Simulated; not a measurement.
# Band structure of AsP

Two layers of AsP, a = 3.440 Å in the plane. These bands were calculated with the PBE functional (a plane-wave cutoff of 420 eV and 6 × 6 × 1 k-points). Dots are the computed points. Zero is the top of the valence band.

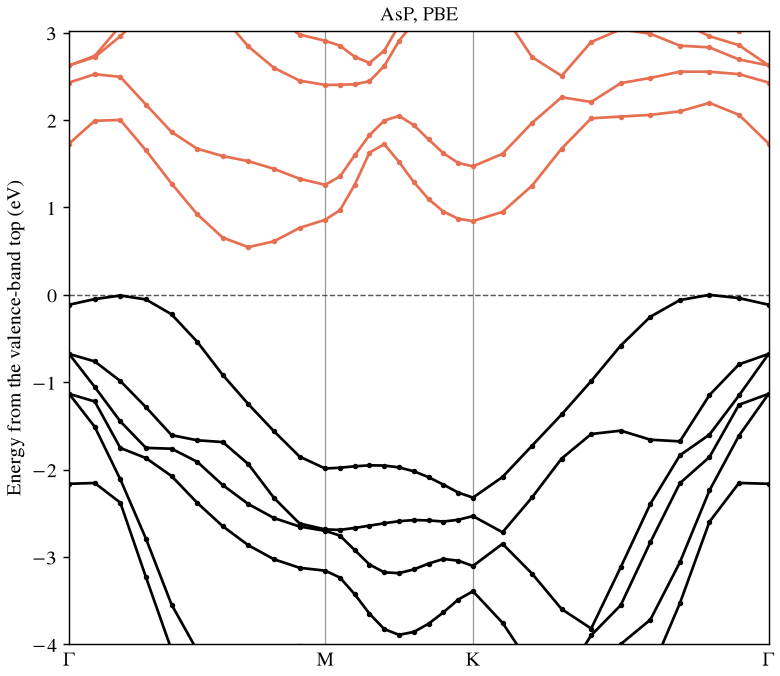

Along this path the valence-band top lies between Γ and K (about 20 % of the way from Γ) and the conduction-band bottom between M and Γ (about 30 % of the way from M). The gap between them is 0.55 eV and indirect; the smallest vertical gap is 1.46 eV, between M and Γ (about 50 % of the way from M). Another maximum, between Γ and M (about 20 % of the way from Γ), lies only 8 meV lower. PBE as a rule gives too small a gap, so the measured one is probably larger. The run leaves out spin–orbit coupling, which splits some of these bands by up to a few tenths of an eV.

Cost of the run (SCF and bands, PBE, AsP, 4 atoms, k-mesh 6×6×1, cutoff 420 eV): 4.8 s of wall time on 4 threads of Arm Neoverse V1, shared host.
